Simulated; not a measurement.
# Cooling Ta2O5 (98 atoms) from the melt by DFT dynamics, part 3 of 7

Wanted: the structure of Ta2O5 (98 atoms) in the melt and after a fast quench.

Kohn-Sham DFT, r2SCAN, PAW (set soft_2), plane waves.

The cell: 70 O and 28 Ta. Only the Γ point is sampled, in a cell whose shortest periodic width is 11 Å. No spin–orbit coupling is included.

So far. Step 3 (Melting at 3400 K): Over the second half of 555 fs the temperature averages 4008 K, falling from about 4461 to 3816 K (means over the first and last quarter of that half). From first frame to last O has the largest mean square displacement, 6.1 Å² at the end; the farthest move is 4.31 Å. By the end of the lags followed (0.28 ps), the least mobile element has a mean square displacement of 0.98 Å², too little over such short lags to show that the memory of the start is lost.

## (5) Structure statistics late in the run

The g(r) is a mean over the second half; what follows it is taken at the last frame.

Density 7.49 g/cm³, 14.00 Å³ an atom.

Mean of 14 frames. g(r), total and by pair (bins of 0.2 Å):

| r (Å) | total | O-O | O-Ta | Ta-Ta |
| --- | --- | --- | --- | --- |
| 1.60 | 0.06 | 0.00 | 0.15 | 0.00 |
| 1.80 | 1.59 | 0.00 | 3.90 | 0.00 |
| 2.00 | 1.80 | 0.03 | 4.37 | 0.00 |
| 2.20 | 0.86 | 0.35 | 1.67 | 0.00 |
| 2.40 | 0.85 | 1.24 | 0.55 | 0.00 |
| 2.60 | 1.06 | 1.84 | 0.29 | 0.00 |
| 2.80 | 1.02 | 1.77 | 0.25 | 0.17 |
| 3.00 | 0.98 | 1.59 | 0.31 | 0.54 |
| 3.20 | 0.94 | 1.25 | 0.42 | 1.54 |
| 3.40 | 0.89 | 0.97 | 0.62 | 1.77 |
| 3.60 | 0.94 | 0.85 | 0.83 | 2.00 |
| 3.80 | 1.04 | 0.86 | 1.08 | 1.85 |
| 4.00 | 0.99 | 0.82 | 1.18 | 1.09 |
| 4.20 | 1.01 | 0.76 | 1.38 | 0.76 |
| 4.40 | 0.99 | 0.78 | 1.31 | 0.79 |
| 4.60 | 1.04 | 0.86 | 1.30 | 0.80 |
| 4.80 | 1.03 | 0.97 | 1.12 | 0.96 |
| 5.00 | 1.04 | 1.07 | 1.03 | 0.88 |
| 5.20 | 1.02 | 1.12 | 0.89 | 0.95 |
| 5.40 | 1.03 | 1.16 | 0.89 | 0.93 |

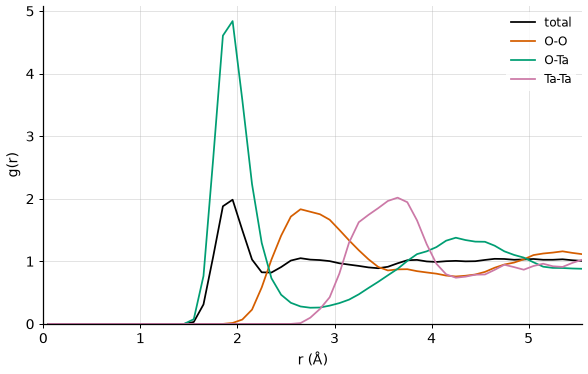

Pair distribution functions, lightly smoothed.

Bonds by pair of elements; cutoffs follow the first minimum of g(r), held within bounds set by covalent radii, and pairs that aren't listed don't count as bonded:

| pair A-B | cutoff (Å) | bonds | mean length (Å) | spread (Å) | shortest (Å) | B about A | A about B |
| --- | --- | --- | --- | --- | --- | --- | --- |
| O-Ta | 2.83 | 163 | 2.06 | 0.227 | 1.67 | 2.33 | 5.82 |

How many atoms have how many bonded neighbours:

| element | mean | 2 | 3 | 4 | 5 | 6 | 7 | 8 |
| --- | --- | --- | --- | --- | --- | --- | --- | --- |
| O | 2.33 | 47 | 23 | 0 | 0 | 0 | 0 | 0 |
| Ta | 5.82 | 0 | 0 | 1 | 7 | 17 | 2 | 1 |

First main peaks of g(r), for some of the pairs, lie near 1.9 Å (O-Ta) and 3.6 Å (Ta-Ta). Counting bonds as in the table, 67 % of O atoms have 2 and 61 % of Ta atoms have 6 bonded neighbours.

## (6) Quench from 2550 to 300 K

The set temperature is lowered linearly, to freeze the liquid.

input.yaml reads:

```yaml
crystal:
  lattice:
    - [11.1116, 0.0, 0.0]
    - [0.0, 11.1116, 0.0]
    - [0.0, 0.0, 11.1116]
  atoms:
    - { symbol: O, position: [0.95687, 0.98332, 0.80407] }
    - { symbol: O, position: [0.44615, 0.00646, 0.35759] }
    - { symbol: O, position: [0.47216, 0.43204, 0.29133] }
    - { symbol: O, position: [0.31368, 0.03232, 0.59713] }
    [... 88 atom lines left out ...]
    - { symbol: Ta, position: [0.02056, 0.66867, 0.26966] }
    - { symbol: Ta, position: [0.69411, 0.53048, 0.42567] }
    - { symbol: Ta, position: [0.80188, 0.50726, 0.09941] }
    - { symbol: Ta, position: [0.10644, 0.41412, 0.01718] }
    - { symbol: Ta, position: [0.99274, 0.05579, 0.94234] }
    - { symbol: Ta, position: [0.45245, 0.88098, 0.91103] }
kpoints:
  mp_grid: { grid: [1, 1, 1] }
hamiltonian:
  xc: r2scan
scf:
  occupations: { method: fermi_dirac, width: 0.22 }
output:
  forces: true
md:
  timestep: 1.5
  n_steps: 1120
  ensemble: nvt_langevin
  temperature: 2550
  initial_velocities: maxwell_boltzmann
  seed: 7628
  temperature_schedule: [{ n_steps: 1120, end_temperature: 300.0 }]
```

Started as:

```
$ dft run input.yaml --threads 32 --pin off --max-ram 143360MiB --backend cuda --events-out ev --progress --plain --runs-dir out
```

Numbers of over 12 decimals in the logs are rounded to 6 here.

The program printed:

```text
[...]
Crystal: 98 atoms, lattice volume = 1371.923 Å³
Basis set: ecut = 500 eV, 34889 PW (Γ), exchange–correlation on 360×360×360 points (64 copies of the dense FFT grid, shifted against one another)
Bands: 511, of which v1, the nominal top of the filled ones, is band 392 counted from 1 (391 counted from 0)
Symmetry: 1 space group operations
k-points: 1
[...]
SCF iter   1: F=—  HF=-318310.298613 eV  |F-HF|=—  |Δ(HF+E_count)|=         —  Δρ=1.49e-2  dr2=4.73e0  dr2_τ=6.83e0  ethr=1.77e-3  ⟨swp⟩=5.0  Hψ=1976  notcnv=0
[...]
SCF iter   3: F=—  HF=-318311.145845 eV  |F-HF|=—  |Δ(HF+E_count)|=   4.16e-2  Δρ=3.69e-3  dr2=2.57e-1  dr2_τ=2.24e-2  ethr=6.17e-5  ⟨swp⟩=2.0  Hψ=776  notcnv=0
[...]
SCF iter  13: F=-318311.106812 eV  HF=-318311.106812 eV  |F-HF|=7.33e-9  |Δ(HF+E_count)|=   1.10e-8  Δρ=1.51e-6  dr2=2.05e-8  dr2_τ=3.53e-9  ethr=1.25e-11  ⟨swp⟩=4.0  Hψ=1412  notcnv=0
SCF 1 converged in 13 iterations: F = -318311.106812 eV  dr2 = 2.05e-8
[...]
md step     0: t =     0.00 fs  T =  2524.0 K (target 2550.0 K)  F+E_penalty+E_count = -318311.10681172 eV  E_kin = 31.972461 eV  (13 SCF iters)
[... from here on, the SCF cycles and remarks between the steps are left out ...]
md step    72: t =   108.00 fs  T =  2223.5 K (target 2406.4 K)  F+E_penalty+E_count = -318311.63676135 eV  E_kin = 28.166355 eV  (8 SCF iters)
md step   156: t =   234.00 fs  T =  1932.0 K (target 2237.6 K)  F+E_penalty+E_count = -318316.13104137 eV  E_kin = 24.473886 eV  (8 SCF iters)
md step   240: t =   360.00 fs  T =  1903.0 K (target 2068.9 K)  F+E_penalty+E_count = -318319.65587297 eV  E_kin = 24.106721 eV  (11 SCF iters)
md step   324: t =   486.00 fs  T =  1957.3 K (target 1900.1 K)  F+E_penalty+E_count = -318322.32409645 eV  E_kin = 24.794149 eV  (7 SCF iters)
md step   408: t =   612.00 fs  T =  1776.7 K (target 1731.4 K)  F+E_penalty+E_count = -318322.54773864 eV  E_kin = 22.506545 eV  (7 SCF iters)
md step   492: t =   738.00 fs  T =  1473.7 K (target 1562.6 K)  F+E_penalty+E_count = -318324.61069559 eV  E_kin = 18.668449 eV  (8 SCF iters)
md step   576: t =   864.00 fs  T =  1513.6 K (target 1393.9 K)  F+E_penalty+E_count = -318326.73907038 eV  E_kin = 19.173675 eV  (8 SCF iters)
md step   660: t =   990.00 fs  T =  1363.6 K (target 1225.1 K)  F+E_penalty+E_count = -318326.32362905 eV  E_kin = 17.273362 eV  (11 SCF iters)
md step   744: t =  1116.00 fs  T =  1165.4 K (target 1056.4 K)  F+E_penalty+E_count = -318328.31030597 eV  E_kin = 14.762415 eV  (7 SCF iters)
md step   828: t =  1242.00 fs  T =  1043.4 K (target 887.6 K)  F+E_penalty+E_count = -318331.55065416 eV  E_kin = 13.216731 eV  (7 SCF iters)
md step   912: t =  1368.00 fs  T =   896.3 K (target 718.9 K)  F+E_penalty+E_count = -318335.02433123 eV  E_kin = 11.354018 eV  (7 SCF iters)
md step   936: t =  1404.00 fs  T =   909.2 K (target 670.6 K)  F+E_penalty+E_count = -318336.12096043 eV  E_kin = 11.517098 eV  (7 SCF iters)
md step   948: t =  1422.00 fs  T =   932.9 K (target 646.5 K)  F+E_penalty+E_count = -318337.60183030 eV  E_kin = 11.817233 eV  (7 SCF iters)
md step   960: t =  1440.00 fs  T =   808.6 K (target 622.4 K)  F+E_penalty+E_count = -318336.47274846 eV  E_kin = 10.243020 eV  (10 SCF iters)
md step   972: t =  1458.00 fs  T =   875.8 K (target 598.3 K)  F+E_penalty+E_count = -318337.58652804 eV  E_kin = 11.093960 eV  (7 SCF iters)
md step   984: t =  1476.00 fs  T =   878.4 K (target 574.2 K)  F+E_penalty+E_count = -318338.05590511 eV  E_kin = 11.127574 eV  (7 SCF iters)
md step   996: t =  1494.00 fs  T =   765.6 K (target 550.1 K)  F+E_penalty+E_count = -318338.48737263 eV  E_kin = 9.698225 eV  (7 SCF iters)
md step  1008: t =  1512.00 fs  T =   788.6 K (target 526.0 K)  F+E_penalty+E_count = -318339.06040916 eV  E_kin = 9.989809 eV  (7 SCF iters)
md step  1020: t =  1530.00 fs  T =   603.1 K (target 501.9 K)  F+E_penalty+E_count = -318337.62548236 eV  E_kin = 7.639447 eV  (9 SCF iters)
md step  1032: t =  1548.00 fs  T =   682.9 K (target 477.8 K)  F+E_penalty+E_count = -318339.13370088 eV  E_kin = 8.650391 eV  (7 SCF iters)
md step  1044: t =  1566.00 fs  T =   670.8 K (target 453.7 K)  F+E_penalty+E_count = -318340.14590387 eV  E_kin = 8.497222 eV  (7 SCF iters)
md step  1056: t =  1584.00 fs  T =   644.7 K (target 429.6 K)  F+E_penalty+E_count = -318340.55882173 eV  E_kin = 8.166212 eV  (7 SCF iters)
md step  1068: t =  1602.00 fs  T =   532.0 K (target 405.5 K)  F+E_penalty+E_count = -318340.21593602 eV  E_kin = 6.738854 eV  (7 SCF iters)
md step  1080: t =  1620.00 fs  T =   567.1 K (target 381.4 K)  F+E_penalty+E_count = -318340.53105984 eV  E_kin = 7.184104 eV  (9 SCF iters)
md step  1092: t =  1638.00 fs  T =   568.5 K (target 357.3 K)  F+E_penalty+E_count = -318340.88276861 eV  E_kin = 7.201204 eV  (7 SCF iters)
md step  1104: t =  1656.00 fs  T =   552.2 K (target 333.1 K)  F+E_penalty+E_count = -318341.63412638 eV  E_kin = 6.995134 eV  (7 SCF iters)
md step  1116: t =  1674.00 fs  T =   501.6 K (target 309.0 K)  F+E_penalty+E_count = -318341.87005522 eV  E_kin = 6.353567 eV  (6 SCF iters)
md step  1119: t =  1678.50 fs  T =   497.6 K (target 303.0 K)  F+E_penalty+E_count = -318342.10445372 eV  E_kin = 6.303339 eV  (7 SCF iters)
md step  1120: t =  1680.00 fs  T =   500.0 K (target 301.0 K)  F+E_penalty+E_count = -318342.15782680 eV  E_kin = 6.333439 eV  (9 SCF iters)
SCF converged after 9 iterations
[...]
Free energy (F): -318342.157827 eV
[...]
Internal energy: -318342.142121 eV  (E = F + TS)
E sigma→0 (E₀):  -318342.149974 eV
Entropy (-TS):   -0.015706 eV (-0.160 meV/atom)
Fermi energy:    8.180887 eV
[...]
--- Forces (eV/Å), atoms counted from 1 ---
[... 98 lines of forces left out ...]
  max |Σ_I F_I| component: 1.46e-4 eV/Å
--- MD trajectory: 1120 steps, t = 0.0 → 1680.0 fs ---
[...]
```

It took 12 min on 1 × NVIDIA GB200 with 32 threads of Arm Neoverse V2, shared host; peak memory 1.6 GiB; 39 min of CPU time.

That memory is the host's.

The trajectory, sampled:

| time (fs) | T (K) | potential (meV/atom) |
| --- | --- | --- |
| 0.0 | 2524 | 0.0 |
| 126.0 | 2473 | -24.0 |
| 234.0 | 1932 | -51.3 |
| 342.0 | 1813 | -78.4 |
| 450.0 | 2309 | -104.1 |
| 558.0 | 1816 | -71.5 |
| 666.0 | 1314 | -119.3 |
| 792.0 | 1617 | -155.6 |
| 900.0 | 1473 | -165.1 |
| 1008.0 | 1342 | -156.3 |
| 1116.0 | 1165 | -175.5 |
| 1224.0 | 1199 | -219.2 |
| 1332.0 | 1016 | -236.5 |
| 1458.0 | 876 | -270.2 |
| 1566.0 | 671 | -296.3 |
| 1680.0 | 500 | -316.8 |

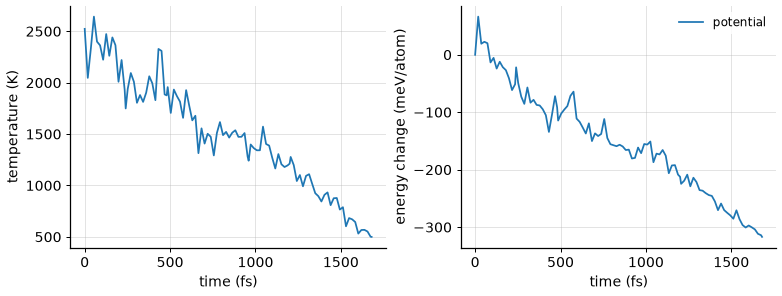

Temperature and energies against time.

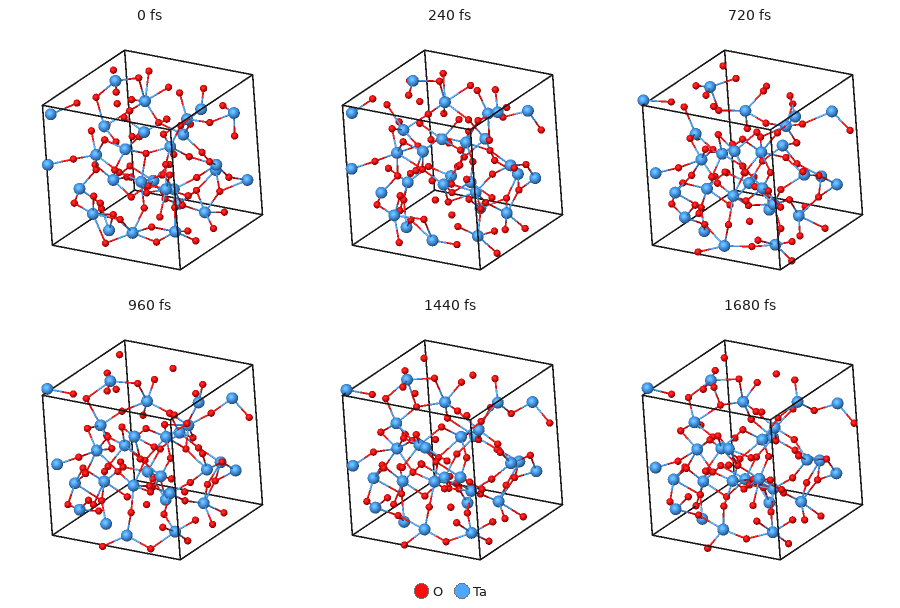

6 frames of the run. Bonds to atoms that aren't drawn are left out.

Mean square displacement at the end: O 1.3 Å², Ta 0.64 Å².

Potential energy along the quench, in blocks of steps:

| from (ps) | to (ps) | mean T (K) | potential energy (meV/atom, from the first step) |
| --- | --- | --- | --- |
| 0.00 | 0.13 | 2376 | 10.7 |
| 0.14 | 0.24 | 2140 | -33.7 |
| 0.25 | 0.36 | 1921 | -73.3 |
| 0.38 | 0.48 | 2041 | -98.5 |
| 0.49 | 0.59 | 1838 | -92.6 |
| 0.61 | 0.72 | 1553 | -132.6 |
| 0.74 | 0.85 | 1482 | -146.1 |
| 0.86 | 0.96 | 1433 | -168.1 |
| 0.97 | 1.08 | 1402 | -166.6 |
| 1.10 | 1.20 | 1219 | -193.2 |
| 1.21 | 1.31 | 1117 | -221.7 |
| 1.33 | 1.44 | 905 | -250.2 |
| 1.46 | 1.57 | 752 | -280.4 |
| 1.58 | 1.68 | 552 | -306.3 |

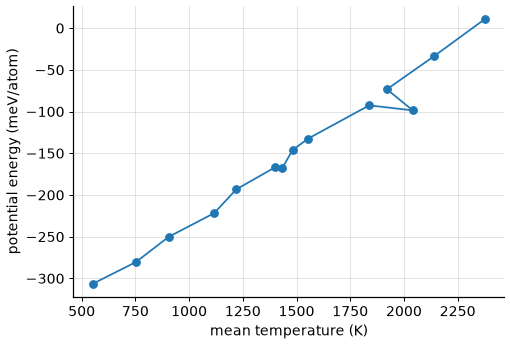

Potential energy against temperature along the quench.

The set temperature runs from 2550 K to 300 K at 1339 K/ps. The potential energy falls by 317 meV/atom from the first block (2376 K) to the last (552 K); harmonic vibrations alone would give 236 meV/atom, and the rest comes from structural change and anharmonicity.

[end of part 3 of 7]

[Logs are printed without paths, hosts, clocks, repeated set-up lines and the standing remarks that a program may print on its own settings, such as how far it seeks lower states.]

[Hosts, paths, dates, database ids (printed as entryN), source tags and the programs' standing remarks are cut or masked in the printed files.]
